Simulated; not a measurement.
**Run report: EuGa2, single-point calculation**

- system: EuGa2 (P6/mmm, 3 atoms in the cell)
- method: DFT LDA+U, scalar-relativistic, plane waves, PAW, Ueff = 7 eV on Eu f, spin-polarised

It belongs to a series of runs on one base structure; here: coarse mesh, to find the state of the open shells. Figures and captions count atoms from 1; the log counts them from 0 in places.

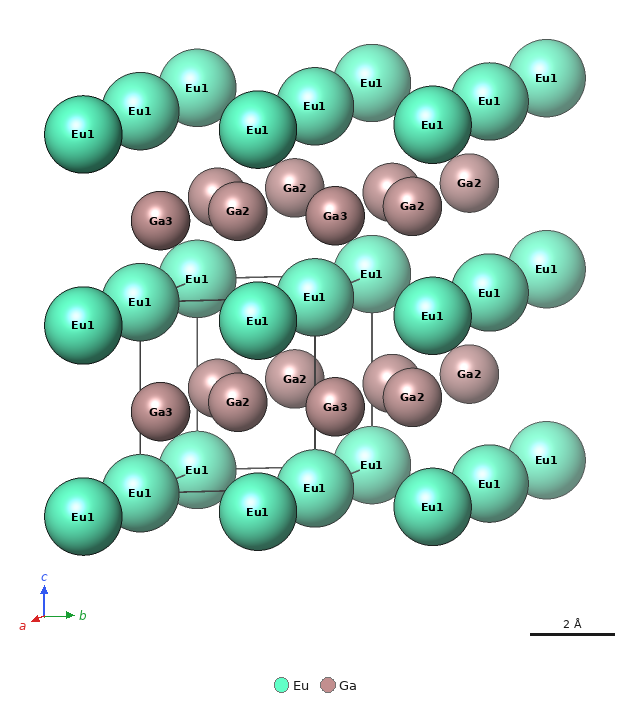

*The structure (spheres-only view of the cell of the calculation, repeated 2 × 2 × 2, seen slightly off an axis; atoms are numbered from 1 in the order of the input). An atom can appear more than once, as a periodic image.*

**Key numbers**

- outcome: converged
- space group (tolerance 0.01 Å): P6/mmm (191)
- electrons treated: 43
- free energy: −15980.7480 eV
- Fermi energy: 9.323 eV
- gap on the k-point mesh: none (metallic)
- net moment of the cell: 7.08 μB
- integrated absolute moment: 7.12 μB
- pressure: −3.56 GPa
- largest force (length of the vector): under 0.001 eV/Å
- hardware: 4 threads of Intel Xeon (Granite Rapids), 32 GiB of memory available, shared host
- wall time: 2.7 s (CPU time 7.4 s)
- peak memory: 0.46 GiB

**Notes**

The program warns: the state was not tested for a lower one. DFT+U on an f shell has many self-consistent states, and spin–orbit coupling is left out here.

**Input**
```yaml
crystal:
  lattice:
    - [4.2874114065, 0.0, 0.0]
    - [-2.1437057032, 3.7130071945, 0.0]
    - [0.0, 0.0, 4.6422464204]
  atoms:
    - { symbol: Eu, position: [0.0, 0.0, 0.0], spin: 7.0 }
    - { symbol: Ga, position: [0.3333333333, 0.6666666667, 0.5] }
    - { symbol: Ga, position: [0.6666666667, 0.3333333333, 0.5] }
basis:
  ecutwfc: 420
  ecutrho_ratio: 4
kpoints:
  mp_grid: { grid: [4, 4, 3] }
hamiltonian:
  xc: lda
  hubbard: { sites: [{ species: Eu, l: f, u_eff: 7.0 }] }
scf:
  occupations: { method: gaussian, width: 0.05 }
output:
  forces: true
  stress: true
  eigenvalues: true
  populations: true
  hubbard: { sites: [{ species: Eu, l: f }] }
magnetization:
  spin_polarized: true
```

Run as:
```bash
dft run input.yaml --threads 4 --pin off --max-ram 9216MiB --backend cpu --events-out ev --progress --plain --runs-dir out
```

**What the program printed**
```
Eu: projections on atomic orbitals take those of the free atom [Kr 4d10] 4f7 5s2 5p6 5d0 6s2, of charge +0.00 (hamiltonian.pseudopotentials.projection_atoms); the dataset's partial waves leave at most 1.0e-3 of an orbital's norm unspanned inside its sphere
Ga: projections on atomic orbitals take those of the free atom [Ar] 3d10 4s2 4p1, of charge +0.00 (hamiltonian.pseudopotentials.projection_atoms); the dataset's partial waves leave at most 1.1e-6 of an orbital's norm unspanned inside its sphere
Engine: dft, x86_64-unknown-linux-gnu
Pseudopotentials: kind: paw
Pseudopotential: Eu, paw, valence charge 17, recommended cutoff 420 eV (normal), Eu.paw
Pseudopotential: Ga, paw, valence charge 13, recommended cutoff 420 eV (normal), Ga.paw
Functional definition: SPW92
  exchange = slater_x
  correlation = pw_c
Crystal: 3 atoms, lattice volume = 73.901 Å³
Basis set: ecut = 420 eV, 1461 PW (Γ)
Bands: 33, of which v1, the nominal top of the filled ones, is band 22 counted from 1 (21 counted from 0)
Symmetry: 24 space group operations
Space group: P6/mmm (ITA 191), of the structure as read, at distance tolerance 4.2e-5 Å
Magnetic group: BNS 191.233 (UNI 1463), of the structure as read, at distance tolerance 4.2e-5 Å
k-points: 8 of 48
Non-local potential: Eu, projectors of the file, l = 0: 3, l = 1: 2, l = 2: 2, l = 3: 3
Non-local potential: Ga, projectors of the file, l = 0: 2, l = 1: 2, l = 2: 3, l = 3: 1
PAW form: soft (Blöchl's): semilocal exchange-correlation on the pseudo side does not see the compensation charge
PAW frozen core: Eu, regenerated for the run's functional, and the local potential with it (the file was generated under x = pbe(κ = 0.804, μ = 0.2195149727645171), c = pbe(β = 0.06672455060314922))
PAW frozen core: Ga, regenerated for the run's functional, and the local potential with it (the file was generated under x = pbe(κ = 0.804, μ = 0.2195149727645171), c = pbe(β = 0.06672455060314922))
PAW one-centre angular grid: Eu, 590 points (default); XC on 64 Gauss nodes
PAW one-centre angular grid: Ga, 590 points (default); XC on 64 Gauss nodes
Initial density: superposition of atomic densities (chi_scale 0.1, normalization cell)
Initial wavefunctions: pseudopotential atomic-orbital guess
Functional: x = slater, c = lda
SCF iter   1: F=—  HF=-15979.160025 eV  |F-HF|=—  |Δ(HF+E_count)|=         —  Δρ=4.88e-2 (↑4.88e-2 ↓2.92e-2)  dr2=1.90e0  dr2_m=5.33e-1  M=7.076 μB ∫|m|=7.086 μB  β_m=0.30  ethr=3.10e-3  ⟨swp⟩=5.7  Hψ=2113  notcnv=0  defer=13
preconditioner: auto → Resta (q_TF=auto, 2.493 Å⁻¹)  ε∞=4.0  [insulator: Δε(μ)=0.149 eV  Ē_g=15.864 eV  σ=0.050 eV  W_gap=0.84  n_scr=20 (ndim 8)  ℏωp=27.7 eV  f_vac=0.000  D(μ)=1.34/eV (n_scr^D=8)  ε∞_Penn≈4.0]
spin=Collinear: Resta preconditioning applied to the charge; magnetization (m = ρ↑ − ρ↓) channel mixes plain (no charge-response kernel on spin).
SCF iter   2: F=—  HF=-15979.563361 eV  |F-HF|=—  |Δ(HF+E_count)|=   4.03e-1  Δρ=3.17e-2 (↑3.17e-2 ↓1.93e-2)  dr2=7.76e-1  dr2_m=2.41e-1  M=7.121 μB ∫|m|=7.129 μB  β_m=0.49  ethr=3.10e-3  ⟨swp⟩=3.2  Hψ=1142  notcnv=0
preconditioner: auto → Kerker (q_TF=auto, 2.493 Å⁻¹)  [metal: Δε(μ)=0.007 eV  Ē_g=16.234 eV  σ=0.050 eV  W_gap=0.08  n_scr=20 (ndim 8)  ℏωp=27.7 eV  f_vac=0.000  D(μ)=2.51/eV (n_scr^D=20)]
spin=Collinear: Kerker preconditioning applied to the charge; magnetization (m = ρ↑ − ρ↓) channel mixes plain (no charge-response kernel on spin).
SCF iter   3: F=—  HF=-15980.631892 eV  |F-HF|=—  |Δ(HF+E_count)|=    1.07e0  Δρ=9.36e-3 (↑9.36e-3 ↓6.08e-3)  dr2=1.03e-1  dr2_m=1.76e-2  M=7.138 μB ∫|m|=7.158 μB  β_m=0.67  ethr=1.81e-3  ⟨swp⟩=3.3  Hψ=1461  notcnv=0
SCF iter   4: F=—  HF=-15980.751941 eV  |F-HF|=—  |Δ(HF+E_count)|=   1.20e-1  Δρ=2.89e-3 (↑2.89e-3 ↓2.18e-3)  dr2=2.07e-2  dr2_m=7.03e-4  M=7.114 μB ∫|m|=7.147 μB  β_m=0.60  ethr=2.40e-4  ⟨swp⟩=2.9  Hψ=1201  notcnv=0
SCF iter   5: F=—  HF=-15980.746217 eV  |F-HF|=—  |Δ(HF+E_count)|=   5.72e-3  Δρ=1.34e-3 (↑1.24e-3 ↓1.34e-3)  dr2=6.70e-3  dr2_m=2.25e-4  M=7.102 μB ∫|m|=7.139 μB  β_m=0.80  ethr=4.82e-5  ⟨swp⟩=2.8  Hψ=1081  notcnv=0
SCF iter   6: F=—  HF=-15980.748237 eV  |F-HF|=—  |Δ(HF+E_count)|=   2.02e-3  Δρ=1.19e-3 (↑1.19e-3 ↓3.86e-4)  dr2=1.73e-3  dr2_m=1.91e-4  M=7.081 μB ∫|m|=7.124 μB  β_m=0.90  ethr=1.56e-5  ⟨swp⟩=2.7  Hψ=994  notcnv=0
SCF iter   7: F=—  HF=-15980.748009 eV  |F-HF|=—  |Δ(HF+E_count)|=   2.28e-4  Δρ=5.37e-4 (↑5.37e-4 ↓1.75e-4)  dr2=2.57e-4  dr2_m=5.00e-5  M=7.081 μB ∫|m|=7.126 μB  β_m=0.81  ethr=4.01e-6  ⟨swp⟩=2.5  Hψ=1063  notcnv=0
SCF iter   8: F=—  HF=-15980.748026 eV  |F-HF|=—  |Δ(HF+E_count)|=   1.76e-5  Δρ=2.34e-4 (↑2.34e-4 ↓7.62e-5)  dr2=6.07e-5  dr2_m=8.48e-6  M=7.080 μB ∫|m|=7.126 μB  β_m=0.90  ethr=5.97e-7  ⟨swp⟩=2.0  Hψ=987  notcnv=0
Initial density: handed on by an earlier stage of this run
iter 1 solved again at ethr=1.53e-7 eV; its pass at ethr=2.33e-6 eV (dr2=6.57e-5 eV) is discarded
SCF iter   1: F=—  HF=-15980.748033 eV  |F-HF|=—  |Δ(HF+E_count)|=         —  Δρ=1.80e-4 (↑1.80e-4 ↓7.63e-5)  dr2=5.27e-5  dr2_m=4.64e-6  M=7.080 μB ∫|m|=7.126 μB  ethr=1.53e-7  ⟨swp⟩=2.0  Hψ=3656  notcnv=0
iteration 1: the SCF starts in the orbital order of the open f shells that the search before it chose, by its bands or by converging an SCF in each of two, with that order's moments; no other order was found more than 0.2 meV higher (one found slightly lower counts as degenerate)
preconditioner: auto → Kerker (q_TF=auto, 2.493 Å⁻¹)  [metal: Δε(μ)=0.025 eV  Ē_g=16.508 eV  σ=0.050 eV  W_gap=0.28  n_scr=20 (ndim 8)  ℏωp=27.7 eV  f_vac=0.000  D(μ)=2.44/eV (n_scr^D=20)]
spin=Collinear: Kerker preconditioning applied to the charge; magnetization (m = ρ↑ − ρ↓) channel mixes plain (no charge-response kernel on spin).
SCF iter   2: F=—  HF=-15980.748042 eV  |F-HF|=—  |Δ(HF+E_count)|=   8.52e-6  Δρ=1.19e-4 (↑1.19e-4 ↓5.06e-5)  dr2=3.33e-5  dr2_m=1.33e-6  M=7.078 μB ∫|m|=7.125 μB  β_m=0.30  ethr=1.22e-7  ⟨swp⟩=2.0  Hψ=975  notcnv=0
SCF iter   3: F=—  HF=-15980.748034 eV  |F-HF|=—  |Δ(HF+E_count)|=   7.91e-6  Δρ=5.09e-5 (↑5.09e-5 ↓3.96e-5)  dr2=2.01e-5  dr2_m=8.25e-8  M=7.078 μB ∫|m|=7.125 μB  β_m=0.39  ethr=7.74e-8  ⟨swp⟩=1.5  Hψ=585  notcnv=0
SCF iter   4: F=—  HF=-15980.748030 eV  |F-HF|=—  |Δ(HF+E_count)|=   3.91e-6  Δρ=3.07e-5 (↑3.07e-5 ↓2.78e-5)  dr2=1.09e-5  dr2_m=2.95e-8  M=7.078 μB ∫|m|=7.125 μB  β_m=0.70  ethr=4.69e-8  ⟨swp⟩=1.1  Hψ=529  notcnv=0
SCF iter   5: F=—  HF=-15980.748025 eV  |F-HF|=—  |Δ(HF+E_count)|=   4.22e-6  Δρ=9.09e-6 (↑7.81e-6 ↓9.09e-6)  dr2=3.17e-7  dr2_m=1.07e-8  M=7.078 μB ∫|m|=7.125 μB  β_m=0.85  ethr=2.52e-8  ⟨swp⟩=2.0  Hψ=623  notcnv=0
SCF iter   6: F=-15980.748025 eV  HF=-15980.748025 eV  |F-HF|=8.36e-8  |Δ(HF+E_count)|=  6.88e-10  Δρ=6.27e-6 (↑6.27e-6 ↓5.19e-6)  dr2=8.44e-8  dr2_m=4.53e-9  M=7.079 μB ∫|m|=7.125 μB  ethr=2.33e-10  ⟨swp⟩=5.9  Hψ=2270  notcnv=0
SCF 1 converged in 6 iterations: F = -15980.748025 eV  dr2 = 8.44e-8
  greatest PAW one-centre occupation: 1.000 electrons in one spin orbital (limit 2), on the Eu atom at site 0 (counted from 0), in its partial waves of l = 0
SCF converged after 14 iterations (8 of them in the search for the orbital order of the open f shells)
Magnetization: 7.0785 μB (25.0393 up, 17.9607 down)
Absolute magnetization: 7.1223 μB (∫|ρ↑−ρ↓|, with the PAW one-centre terms)
Spin contamination: 0.0078 ħ² per cell (⟨S²⟩ above its minimum at these occupations)
Per-site moments (μB) at R_I (Å): [(6.9435931301172475, 1.3997621988040716), (-0.0077135117247715355, 1.0210769784880733), (-0.007713511724771117, 1.0210769784880733)]
Free energy (F): -15980.748025 eV
Harris-Foulkes:  -15980.748025 eV  (|F-HF|=8.36e-8)
Internal energy: -15980.744982 eV  (E = F + TS)
E sigma→0 (E₀):  -15980.746504 eV
Entropy (-TS):   -0.003044 eV (-1.015 meV/atom)
Fermi energy:    9.323067 eV
--- Per-component energies (eV) ---
  E_band       = -115.961636
  E_kinetic    = 582.647851
  E_local      = -5867.824081  (includes V_loc(G=0)·N_el)
  E_nonlocal   = 1336.015576
  E_hartree    = 2614.710887
  E_xc         = -312.805858
  E_vxc        = -318.939746  (∫ρ·V_xc dr)
  E_hubbard    = 0.117901  (on-site DFT+U / exact-exchange correction)
  E_vhub       = -24.193800  (the Hubbard potential's part of the band-sum identity)
  E_paw        = -10014.058525  (= ΣΔE_a)
  E_vpaw       = -1053.081695  (= ΣTr[D̂ρ^β])
  E_aug_tail   = -0.000236  (compensation charges beyond the density's cutoff)
  E_ewald      = -4324.140345
  E_core_change = 4.591848  (= ΣΔE_core)
  E_smearing   = -0.003044  (= −TS)
  E_closure    = 0.000000  (closes the sum)
  Σ components = -15980.748025   (vs F -15980.748025, Δ=0.00e0)
--- Forces (eV/Å), atoms counted from 1 ---
  atom   1  Eu     0.00000000     0.00000000     0.00000000
  atom   2  Ga     0.00000000    -0.00000000     0.00000000
  atom   3  Ga    -0.00000000     0.00000000     0.00000000
  max |Σ_I F_I| component: 3.70e-17 eV/Å
--- Stress (GPa, compression-positive) ---
       -4.271154      -0.000000       0.000000
       -0.000000      -4.271154       0.000000
        0.000000       0.000000      -2.141803
  P = ⅓ Tr σ = -3.5614 GPa (-35.614 kbar)
--- Band table (eV; the first three rows and the last of 16) ---
  k-point 0 ↑: bands = ["-30.8808", "-9.7604", "-9.7020", "-9.7020", "-5.2903", "-5.1940", "-5.1940", "-5.1783", "-5.1783", "-5.0159", "-5.0159", "-4.9439", "-4.9439", "-4.9126", "0.2944", "6.8516", "6.8798", "6.9947", "6.9947", "7.0138", "7.0138", "7.0602", "9.1032", "9.3324", "9.3324", "9.4658", "10.6680", "13.2522", "13.2522", "13.7573", "13.8339", "13.8339", "14.0969"]
  k-point 1 ↑: bands = ["-30.8799", "-9.8177", "-9.6985", "-9.6985", "-5.2855", "-5.1938", "-5.1938", "-5.1799", "-5.1799", "-5.0202", "-5.0202", "-4.9393", "-4.9393", "-4.9087", "0.8118", "6.1396", "6.8934", "6.9483", "6.9483", "7.0136", "7.0349", "7.0349", "7.0605", "10.0598", "10.0598", "10.9158", "11.4955", "11.4955", "12.0406", "12.4765", "12.4765", "14.8735", "16.5725"]
  k-point 2 ↑: bands = ["-30.8776", "-9.7853", "-9.7501", "-9.7204", "-5.3212", "-5.2927", "-5.2453", "-5.1943", "-5.1582", "-4.9641", "-4.9566", "-4.9290", "-4.8936", "-4.8760", "0.9969", "6.0512", "6.9394", "6.9395", "6.9495", "7.0007", "7.0041", "7.0384", "7.1533", "8.8967", "9.0955", "9.8782", "11.4499", "12.9284", "13.2133", "13.3016", "13.3609", "14.6414", "15.6942"]
  k-point 7 ↓: bands = ["-27.9021", "-7.6246", "-7.5692", "-7.5431", "-5.4146", "-5.2850", "-5.2528", "-5.2099", "-5.1030", "-5.0170", "-4.9355", "-4.9105", "-4.9049", "-4.7521", "2.4516", "4.5175", "7.3184", "8.6106", "9.7200", "13.5129", "13.5616", "13.7277", "15.2179", "15.5238", "15.6882", "16.5797", "17.9736", "18.0783", "18.3984", "18.4896", "18.5200", "18.5613", "18.5654"]
Occupation matrices written to [file]
--- Löwdin populations: 3 sites ---
  site symbol       q [e]    m [muB]
     0     Eu     16.4956     7.1005
     1     Ga     13.2394    -0.0110
     2     Ga     13.2394    -0.0110
  spilling = 0.000595 (of n_electrons = 43.000000)
--- Occupation matrices: 1 shell (run DFT+U table (all-electron-ortho-atomic); ε = 5.73e-4) ---
  Eu0 f_4F: site group D6h (6/mmm)
  Eu0 f_4F up     Tr n = 6.9730  λ = 0.994 0.994 0.995 0.997 0.997 0.998 0.998  [3× z(x2-y2) 0.33 E2u(0.67) | 2× xz2 0.50 E1u(1.00) | z3 1.00 A2u(1.00) | x(x2-3y2) 1.00 B1u(1.00)]
  Eu0 f_4F dn     Tr n = 0.0068  λ = 0.000 0.001 0.001 0.001 0.001 0.001 0.001  [7× z3 0.14 E1u(0.29)]
  Tr n, λ and their labels are of the run-group-symmetrised matrices; stabiliser: 24 of 48 elements of G0×{1,Θ} (closed), max defect 5.9e-15 at τ = 1.2e-4
```

**File populations.tsv**
```
# site	symbol	l	j	q_up	q_dn
# orbitals = lowdin
# n_electrons = 43.000000
# spilling = 0.000595
# projection_atom_Eu: [Kr 4d10] 4f7 5s2 5p6 5d0 6s2
# projection_atom_Ga: [Ar] 3d10 4s2 4p1
0	Eu	0_5S	-	0.965067	0.969680
0	Eu	0_6S	-	0.154239	0.141879
0	Eu	1_5P	-	2.986400	2.977932
0	Eu	2_5D	-	0.715135	0.599002
0	Eu	3_4F	-	6.977194	0.009062
1	Ga	0_4S	-	0.516657	0.525030
1	Ga	1_4P	-	1.108369	1.111297
1	Ga	2_3D	-	4.989174	4.988893
2	Ga	0_4S	-	0.516657	0.525030
2	Ga	1_4P	-	1.108369	1.111297
2	Ga	2_3D	-	4.989174	4.988893
```

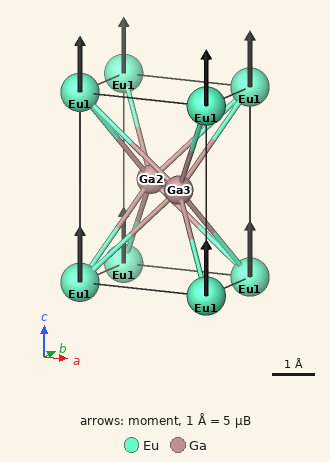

*Magnetic moments of the sites as black arrows (ball-and-stick view of the cell of the calculation, seen slightly off an axis; atoms are numbered from 1 in the order of the input); small moments hardly show. The run is collinear, so the axis drawn is arbitrary.*

Site moments: Eu1 (6.94 μB). They are counted near the atoms and needn't add up to the moment of the cell.
